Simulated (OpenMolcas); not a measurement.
## Single-point calculation of BH3O (charge −1)

The run: single-point calculation of BH3O, charge −1, multiplicity 2, SMILES [BH2-]O. Method and program: CASSCF/STO-3G (OpenMolcas 26.06).

The geometry comes from this level: GFN2-xTB.

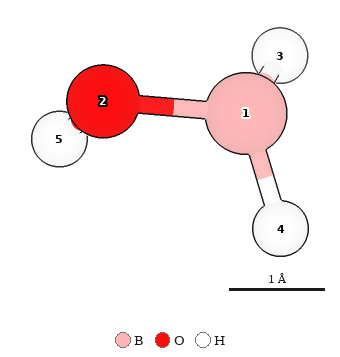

**Figure 1.** The input geometry (ball-and-stick view, seen at a tilt; atoms are numbered from 1 in the order of the input). Bond lengths as drawn: B–H 1.27 Å, B–O 1.53 Å and H–O 0.96 Å.

### Key numbers

| quantity | value |
| --- | --- |
| outcome | converged |
| total energy | −99.754752 hartree |
| CASSCF energy | −99.754752 hartree |
| basis functions | 13 |
| hardware | 1 thread of Arm Neoverse V1, 112 GiB of memory available, shared host |
| wall time | 2 s |
| peak memory | 0.37 GiB |

### Notes

Further notes kept with the run: an active orbital turned away from the chosen space.

### Input file
```
* BH3O CASSCF
&GATEWAY
BasLib=$CurrDir
Coord
5
bohr
B     -1.05550653    -0.44257386     0.34075541
O      0.48210693     1.99303745     0.52953905
H      0.06364598    -2.28152304     1.38902429
H     -1.55592490    -1.00180051    -1.93254732
H      2.06567852     1.73285996    -0.32679034
Basis=STO-3G
Group=NoSym
&SEWARD
&RASSCF
FileOrb=$CurrDir/step1.RasOrb
Spin=2
Nactel=3 0 0
Inactive=7
Ras2=3
OrbListing=Nothing
```

Launched with:
```bash
export MOLCAS_MEM=1860
pymolcas step2.input > step2.log
```

### What the program printed
```
--- Start Module: gateway ---

                                              &GATEWAY

                       available to each process: 1.9 GB of memory, 1 thread

 Basis Set     1 Label: B.STO-3G
 Basis set is read from library:.
 basistype.tbl is not found

 Basis Set     2 Label: O.STO-3G
 Basis set is read from library:.
 basistype.tbl is not found

 Basis Set     3 Label: H.STO-3G
 Basis set is read from library:.
 basistype.tbl is not found

++    Symmetry information:
      ---------------------

                    Character Table for C1

                             E
                    a        1  x, y, xy, Rz, z, xz, Ry, yz, Rx, I
--

++    Basis set information:
      ----------------------

      Basis set label: B.STO-3G.........

      Electronic valence basis set:
      ------------------
      Associated Effective Charge   5.000000 au
      Associated Actual Charge      5.000000 au
      Nuclear Model: Point charge

      Shell  nPrim  nBasis  Cartesian Spherical Contaminant
         s       6       2        X
         p       3       1        X

      Basis set label: O.STO-3G.........

      Electronic valence basis set:
      ------------------
      Associated Effective Charge   8.000000 au
      Associated Actual Charge      8.000000 au
      Nuclear Model: Point charge

      Shell  nPrim  nBasis  Cartesian Spherical Contaminant
         s       6       2        X
         p       3       1        X

      Basis set label: H.STO-3G.........

      Electronic valence basis set:
      ------------------
      Associated Effective Charge   1.000000 au
      Associated Actual Charge      1.000000 au
      Nuclear Model: Point charge

      Shell  nPrim  nBasis  Cartesian Spherical Contaminant
         s       3       1        X
--

++    Molecular structure info:
      -------------------------

                    ************************************************
                    **** Cartesian Coordinates / bohr, angstrom ****
                    ************************************************

     Center  Label                x              y              z                     x              y              z
        1      B1              -1.055507      -0.442574       0.340755             -0.558550      -0.234200       0.180320
        2      O2               0.482107       1.993037       0.529539              0.255120       1.054670       0.280220
        3      H3               0.063646      -2.281523       1.389024              0.033680      -1.207330       0.735040
        4      H4              -1.555925      -1.001801      -1.932547             -0.823360      -0.530130      -1.022660
        5      H5               2.065679       1.732860      -0.326790              1.093110       0.916990      -0.172930

                    ***************************************
                    *    InterNuclear Distances / bohr    *
                    ***************************************

               1 B1            2 O2            3 H3            4 H4            5 H5
    1 B1       0.000000
    2 O2       2.886537        0.000000
    3 H3       2.394390        4.380147        0.000000
    4 H4       2.393963        4.380011        3.910695        0.000000
    5 H5       3.862632        1.818981        4.802856        4.813817        0.000000

                    *******************************************
                    *    InterNuclear Distances / angstrom    *
                    *******************************************

               1 B1            2 O2            3 H3            4 H4            5 H5
    1 B1       0.000000
    2 O2       1.527490        0.000000
    3 H3       1.267057        2.317874        0.000000
    4 H4       1.266831        2.317802        2.069451        0.000000
    5 H5       2.044017        0.962563        2.541562        2.547362        0.000000

                    **************************************
                    *    Valence Bond Angles / degree    *
                    **************************************
                          Atom centers                 Phi
                      2 O2       1 B1       3 H3       111.74
                      2 O2       1 B1       4 H4       111.75
                      3 H3       1 B1       4 H4       109.51
                      1 B1       2 O2       5 H5       108.20

           ***************************************************************
           *              Valence Dihedral Angles / degree               *
           ***************************************************************
                    Atom centers                       Phi1     Phi2     Theta
           3 H3       1 B1       2 O2       5 H5        111.74   108.20    61.11
           4 H4       1 B1       2 O2       5 H5        111.75   108.20   -62.00
--

            Nuclear Potential Energy             28.05131314 au

--- Stop Module: gateway /rc=_RC_ALL_IS_WELL_ ---

--- Start Module: seward ---

                                              &SEWARD

                       available to each process: 1.9 GB of memory, 1 thread

               SEWARD will generate:
                  Multipole Moment integrals up to order  2
                  Kinetic Energy integrals
                  Nuclear Attraction integrals (point charge)
                  One-Electron Hamiltonian integrals
                  Velocity integrals
                  Orbital angular momentum around ( -0.1109   0.8473   0.3778 )
                  Velocity quadrupole around ( -0.1109   0.8473   0.3778 )
                  Two-Electron Repulsion integrals

                   Integrals are discarded if absolute value <: 1.00E-14
                   Integral cutoff threshold is set to       <: 1.00E-16

            Nuclear Potential Energy             28.05131314 au

      Basis set specifications :
      Symmetry species         a
      Basis functions           13

--- Stop Module: seward /rc=_RC_ALL_IS_WELL_ ---

--- Start Module: rasscf ---

                                              &RASSCF

                       available to each process: 1.9 GB of memory, 1 thread

      Header of the ONEINT file:
      --------------------------

      OrdInt status: non-squared

      Cartesian coordinates in angstrom:
      -----------------------------------------------------
      No.  Label        X            Y            Z
      -----------------------------------------------------
       1   B1        -0.55855000  -0.23420000   0.18032000
       2   O2         0.25512000   1.05467000   0.28022000
       3   H3         0.03368000  -1.20733000   0.73504000
       4   H4        -0.82336000  -0.53013000  -1.02266000
       5   H5         1.09311000   0.91699000  -0.17293000
      -----------------------------------------------------
      Nuclear repulsion energy =   28.05131314

++    Wave function specifications:
      -----------------------------

      Number of closed shell electrons          14
      Number of electrons in active shells       3
      Max number of holes in RAS1 space          0
      Max nr of electrons in RAS3 space          0
      Number of inactive orbitals                7
      Number of active orbitals                  3
      Number of secondary orbitals               3
      Spin quantum number                      0.5
      State symmetry                             1
--

++    Orbital specifications:
      -----------------------

      Symmetry species                           1
                                                 a
      Frozen orbitals                            0
      Inactive orbitals                          7
      Active orbitals                            3
      RAS1 orbitals                              0
      RAS2 orbitals                              3
      RAS3 orbitals                              0
      Secondary orbitals                         3
      Deleted orbitals                           0
      Number of basis functions                 13
--

++    CI expansion specifications:
      ----------------------------

      Number of CSFs                             8
      Number of determinants                     9
      Number of root(s) required                 1
      Root chosen for geometry opt.              1
      CI root used                               1

      highest root included in the CI            1
      max. size of the explicit Hamiltonian      8
--

++    Optimization specifications:
      ----------------------------

      RASSCF algorithm: Conventional
      Maximum number of macro iterations       200
      Maximum number of SX iterations          100
      Threshold for RASSCF energy            1.000E-08
      Threshold for max MO rotation          1.000E-01
      Threshold for max BLB element          1.000E-04
      Level shift parameter                  5.000E-01
      Make Quasi-Newton update
--

      The MO-coefficients are taken from the file:
      step1.RasOrb
      Title: RASSCF canonical orbitals for CASPT2

      Total molecular charge   -1.00

      ************************************************************************************************************************
      *                                            Wave function control section                                             *
      ************************************************************************************************************************

                                         RASSCF iterations: Energy and convergence statistics
                                         ----------------------------------------------------

          iter iter root      energy       change     param      element    value   shift minimum  type update hh:mm:ss
 Nr of preliminary CI iterations:   1
        1   1    4    1   -99.73384922    0.00E+00  -3.70E-01*   3  10 1  1.26E-03*  0.04   0.00    SX    NO    0:00:00
        2   1    4    1   -99.73429800   -4.49E-04* -1.24E-01*   3  10 1  1.79E-03*  0.04   0.00    SX    NO    0:00:00
        3   1    4    1   -99.73447547   -1.77E-04* -6.91E-02    3  10 1  8.60E-04*  0.04   0.00    SX    NO    0:00:00
        4   1    4    1   -99.73453822   -6.27E-05*  3.60E-02    3  10 1  3.56E-04*  0.04   0.00    SX    NO    0:00:00
        5   1    4    1   -99.73457136   -3.31E-05*  2.46E-01*   3   8 1 -2.55E-04*  0.04   2.50    QN   YES    0:00:00
        6   1    6    1   -99.73460225   -3.09E-05* -1.06E-01*   3  10 1 -2.76E-03*  0.05   0.61    QN   YES    0:00:00
        7   1    5    1   -99.73457794    2.43E-05* -2.83E-01*   3  10 1 -9.19E-04*  0.04  -0.50    QN   YES    0:00:00
        8   1    6    1   -99.73461835   -4.04E-05* -6.16E-02    3  10 1 -5.79E-03*  0.07   0.81    QN   YES    0:00:00
        9   1    6    1   -99.73467407   -5.57E-05*  2.83E-01*   3  10 1 -7.29E-03*  0.07   2.50    QN   YES    0:00:00
       10   1   12    1   -99.73474222   -6.82E-05* -5.00E-01*   3  10 1 -1.19E-02*  0.08   2.50    QN   YES    0:00:00
       11   1    8    1   -99.74805924   -1.33E-02*  1.87E-01*   3  10 1 -1.02E-02*  0.08   0.00    SX    NO    0:00:00
       12   1    8    1   -99.75318470   -5.13E-03*  7.30E-02    3  10 1 -5.27E-03*  0.08   1.49    LS   YES    0:00:00
       13   1    8    1   -99.75396992   -7.85E-04*  5.68E-02    5   8 1  3.03E-03*  0.08   1.40    QN   YES    0:00:00
       14   1    8    1   -99.75445360   -4.84E-04*  4.67E-02    5  10 1 -2.84E-03*  0.08   1.95    LS   YES    0:00:00
       15   1    8    1   -99.75460609   -1.52E-04* -2.03E-02    5  10 1 -3.86E-03*  0.08   1.17    QN   YES    0:00:00
       16   1    8    1   -99.75471619   -1.10E-04* -1.31E-02    5  10 1 -2.34E-03*  0.08   1.68    LS   YES    0:00:00
       17   1    7    1   -99.75473784   -2.17E-05* -4.65E-03    4  10 1 -1.42E-03*  0.08   1.05    QN   YES    0:00:00
       18   1    6    1   -99.75474822   -1.04E-05* -3.04E-03    4  10 1 -5.65E-04*  0.08   1.66    LS   YES    0:00:00
       19   1    6    1   -99.75475017   -1.95E-06* -1.92E-03    7  10 1 -1.69E-04*  0.08   1.01    QN   YES    0:00:00
       20   1    6    1   -99.75475119   -1.02E-06* -1.25E-03    7  10 1 -1.56E-04*  0.08   1.66    LS   YES    0:00:00
       21   1    6    1   -99.75475138   -1.90E-07*  1.03E-03    3  10 1 -1.48E-04*  0.08   1.00    QN   YES    0:00:00
       22   1    6    1   -99.75475155   -1.67E-07*  1.04E-03    3  10 1 -9.04E-05   0.08   2.02    LS   YES    0:00:00
       23   1    5    1   -99.75475161   -5.70E-08*  2.65E-04    6  10 1  4.94E-05   0.08   1.00    QN   YES    0:00:00
       24   1    5    1   -99.75475162   -1.87E-08*  1.06E-04    5  10 1  1.84E-05   0.08   1.43    QN   YES    0:00:00
       25   1    4    1   -99.75475163   -2.58E-09  -3.44E-05    8  13 1 -3.39E-06   0.08   1.08    QN   YES    0:00:00
      Convergence after 25 iterations
       26   1    4    1   -99.75475163   -1.33E-10  -3.44E-05    7  10 1  2.30E-06   0.08   1.08    QN   YES    0:00:00

      ************************************************************************************************************************
                                                      Wave function printout:
                       occupation of active orbitals, and spin coupling of open shells (u,d: Spin up or down)
      ************************************************************************************************************************

      Note: transformation to natural orbitals
      has been made, which may change the order of the CSFs.

      printout of CI-coefficients larger than  0.05 for root  1
      energy=     -99.754752
      conf/sym  111     Coeff  Weight
             1  2u0  -0.99340 0.98684
             8  0u2  -0.11173 0.01248

      Natural orbitals and occupation numbers for root  1
      sym 1:   1.974292   0.999611   0.026097

      ************************************************************************************************************************
      *                                                    Final results                                                     *
      ************************************************************************************************************************

++    Final optimization conditions:
      ------------------------------

      Average CI energy                             -99.75475163
      RASSCF energy for state  1                    -99.75475163
      Super-CI energy                                -0.00000000
      RASSCF energy change                           -0.00000000
      Max change in MO coefficients              -2.868E-05
      Max non-diagonal density matrix element    -3.441E-05
      Maximum BLB matrix element                  2.296E-06
      (orbital pair   7,  10 in symmetry   1)
      Norm of electronic gradient            3.875E-06
--

      Final state energy(ies):
      ------------------------

::    RASSCF root number  1 Total energy:    -99.75475163
      Von Neumann Entropy (Root   1) =  0.60019

      Mulliken population analysis for root number:  1
      -----------------------------------------------

++    Molecular charges:
      ------------------

      Mulliken charges per centre
      ---------------------------

                B1      O2      H3      H4      H5
      Total    5.0784  8.4564  1.2625  1.2625  0.9402

      N-E     -0.0784 -0.4564 -0.2625 -0.2625  0.0598

      Total electronic charge=   17.000000

      Total            charge=   -1.000000
--

      Expectation values of various properties for root number:  1
      -----------------------------------------------------------

++    Molecular properties:
      ---------------------

      Charge (e):
                      =   -1.0000
      Dipole Moment (debye):
      Origin of the operator (angstrom)=   -0.0587    0.4484    0.1999
                   X=  1.5881E+00               Y=  2.2322E+00               Z=  9.3897E-02           Total=  2.7411E+00
      Center of Charge (angstrom)
                     X=   -0.38934287               Y=   -0.01634809               Z=    0.18037129
      Quadrupole Moment (debye*angstrom):
      Origin of the operator (angstrom)=   -0.0587    0.4484    0.1999
                  XX= -1.3505E+01              XY= -1.5907E+00              XZ= -1.5041E+00              YY= -1.8765E+01
                  YZ= -5.3689E-01              ZZ= -1.4827E+01
      In traceless form (debye*angstrom)
                  XX=  3.2906E+00              XY= -2.3860E+00              XZ= -2.2561E+00              YY= -4.5986E+00
                  YZ= -8.0534E-01              ZZ=  1.3079E+00
--

      Mulliken spin population analysis for root number:  1
      ---------------------------------------------------

++    Molecular charges:
      ------------------

      Mulliken spin population per centre
      ---------------------------

                B1      O2      H3      H4      H5
      Total    0.9598 -0.0030  0.0085  0.0086  0.0261

      Total electronic spin=    1.000000
--

      Average orbitals are written to the RASORB file
      Natural orbitals for root   1 are written to the RASORB.1 file
      Spin density orbitals for root   1 are written to the SPDORB.1 file

--- Stop Module: rasscf /rc=_RC_ALL_IS_WELL_ ---

.##################.
.# Happy landing! #.
.##################.

    Timing: Wall=1.76 User=1.38 System=0.37
```
